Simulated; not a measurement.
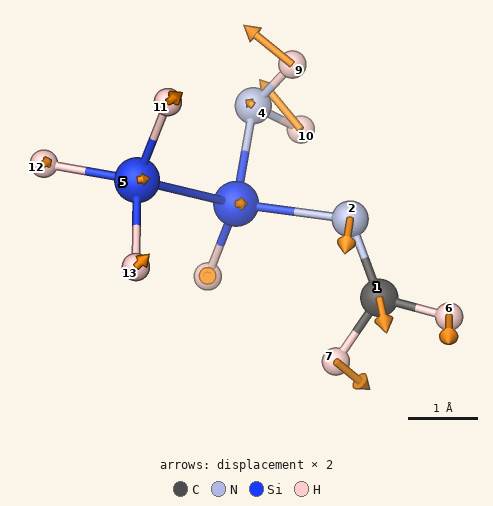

This is a relaxation of CH₈N₂Si₂ (coarse preliminary run). The starting structure is drawn; orange arrows show the displacements, magnified 2 times. The two geometries are superimposed by the best rigid fit.

A ball-and-stick model, seen from a free direction.

The start comes from a force field.

Level of theory: RKS PBE-D4/def2-SVP. Set-up: force threshold 0.03 eV/Å; at most 200 steps.

> Which element moves most?

Hydrogen: up to 0.52 Å, against 0.36 Å for nitrogen.

> Describe the change and its energy.

The largest move after the best rigid fit is that of an H atom, 0.52 Å. Largest moves by element: H 0.52 Å, N 0.36 Å, C 0.31 Å, Si 0.10 Å. Near-neighbour distances that change, for instance: H–Si 1.410 → 1.515 Å, H–N 1.084 → 1.024 Å, H–Si 1.455 → 1.506 Å, C–N 1.233 → 1.273 Å. Among the angles between lasting bonds that change: N–Si–N 96.2° → 113.6°, Si–N–H 101.5° → 118.2°, Si–N–H 107.3° → 118.0°. The energy falls by 76.5 kJ/mol in 7 geometry steps. Largest force component: 3.1 eV/Å at the start, 0.017 eV/Å at the end. Cost: 12 s on 4 threads of Arm Neoverse V1 (shared host).
